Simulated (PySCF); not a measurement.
# Run report: CH9B2N2P, spin–spin coupling calculation

CH9B2N2P, computed with PBE0/pcSseg-1 indirect spin-spin coupling, non-relativistic, gas phase (PySCF 2.14.0).

The run did not end well. The geometry comes from this level: GFN2-xTB.

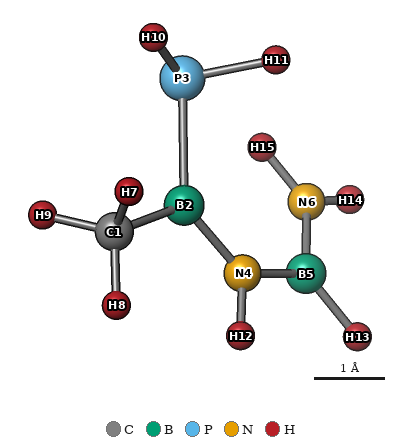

*The input geometry (ball-and-stick view, seen at a tilt; atoms are numbered from 1 in the order of the input).*

Bond lengths as drawn: B–C 1.59 Å, B–H 1.17 Å, B–N 1.38 to 1.45 Å, B–P 1.93 Å, C–H 1.09 Å, H–N 1.00 to 1.01 Å and H–P 1.39 Å.

### Input file
```
{"job": {"kind": "j", "xc": "PBE0", "basis": "pcSseg-1", "scf": {"max_cycle": 1}}, "charge": 0, "multiplicity": 1}
C     -2.156693    -0.700128    -0.328457
B     -0.688073    -0.093108    -0.292569
P     -0.473944     1.763314    -0.774130
N      0.399877    -0.902601     0.046079
B      1.829936    -0.688046     0.055579
N      2.400709     0.417169    -0.550937
H     -2.814482    -0.194914     0.379066
H     -2.191608    -1.765197    -0.103370
H     -2.606290    -0.557838    -1.311622
H     -1.735222     2.178168    -0.378746
H      0.115204     2.159237     0.416542
H      0.149467    -1.834949     0.346942
H      2.516313    -1.483595     0.578298
H      3.388115     0.600504    -0.561227
H      1.862278     1.109974    -1.049015
```

The first line tells a small driver script what to run in PySCF; the rest is the geometry in Å.

Hardware: 1 CPU thread, shared host.

Command:
```bash
OMP_NUM_THREADS=1 python <driver script> task.json out
```

### Log
```
final grid: 115888 points
cycle   1  E = -543.7227399120  dE =  5.176e-01  |g| = 5.183e-01  |ddm| = 3.256e+00
SCF not converged, last energy = -543.7227399120
```

### Outcome

- outcome: not converged
- total energy: −543.722740 hartree
- HOMO: −7.88 eV
- LUMO: −2.28 eV
- dipole moment: 0.71 D
- wall time: 2.3 s
- peak memory: 0.63 GiB

### Diagnosis

Some settings of this run were drawn to be unusual or wrong. The run did not converge. At least one of its steps failed, so the values that rest on that step are not results.

Hardware used: one thread of Arm Neoverse V1. The machine was shared with other jobs.
